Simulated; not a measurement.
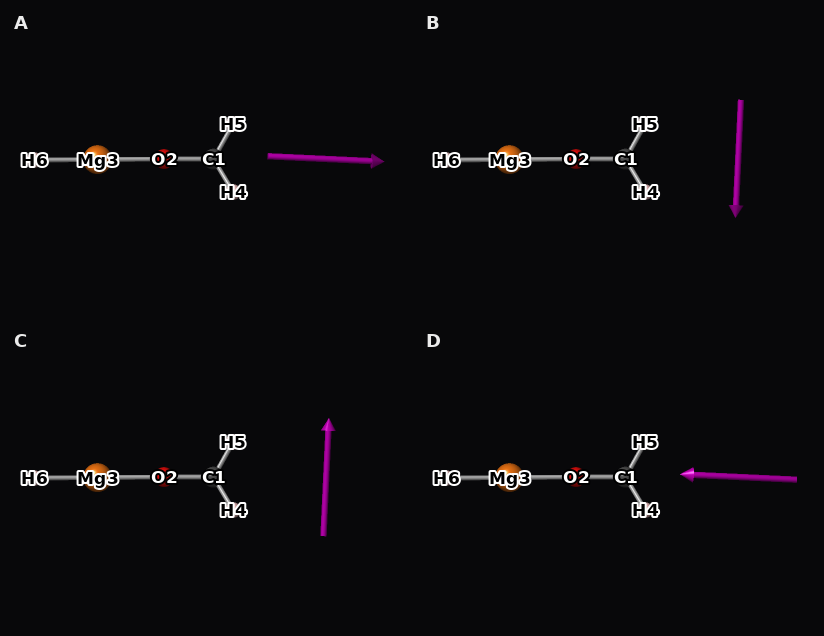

The same molecule four times, each with an arrow. State: neutral, doublet. The computed structure is the end point of a PBE0-D4/def2-TZVP optimisation. No frequency run is at hand to confirm it as a minimum. Method: UKS PBE0-D4/def2-TZVP.

### Which arrow points along the dipole moment, from the negative to the positive end?

D. The dipole moment is 0.85 D; it points from the side of H4, H5 to the side of H6 (the outermost atoms at the two ends).

Cost: the PBE0-D4/def2-TZVP relaxation behind this (6 atoms in its input) took 24 s of wall time on 2 threads of Arm Neoverse V1. The host was shared, and the program was a development build.
